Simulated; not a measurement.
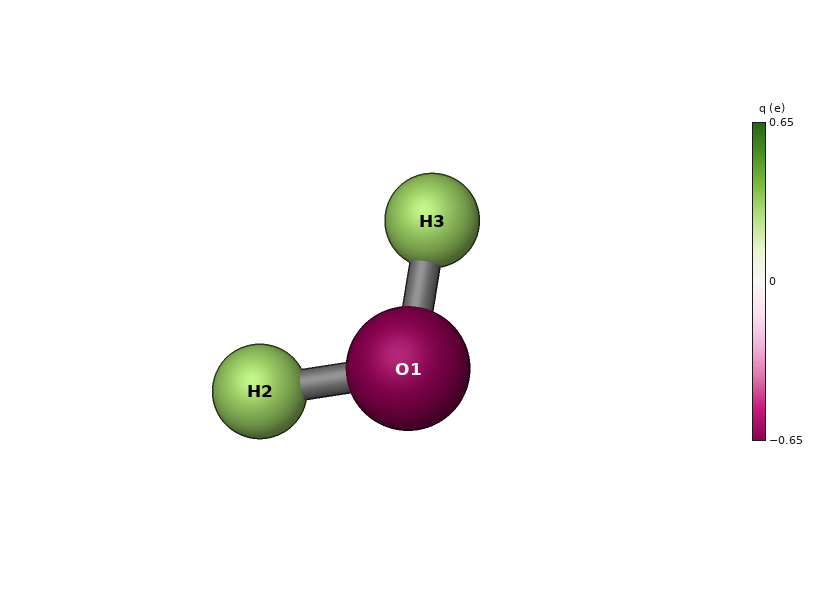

Atoms are coloured by their Mulliken charges. Computed geometry: PBE0-D4/def2-TZVP optimisation. No frequency run is at hand to confirm it as a minimum. Level of theory: RKS PBE0-D4/def2-TZVP.

Give the Mulliken charges atom by atom.

| atom | value (e) |
| --- | --- |
| O1 | −0.65 |
| H2 | 0.32 |
| H3 | 0.32 |

Mulliken values depend strongly on the basis set and can even reverse the polarity of a bond.

Timing: the PBE0-D4/def2-TZVP relaxation behind this (3 atoms in its input) took 0.65 s on 4 threads of Arm Neoverse V1. The host was shared, so the time is rough. The program was a development build.
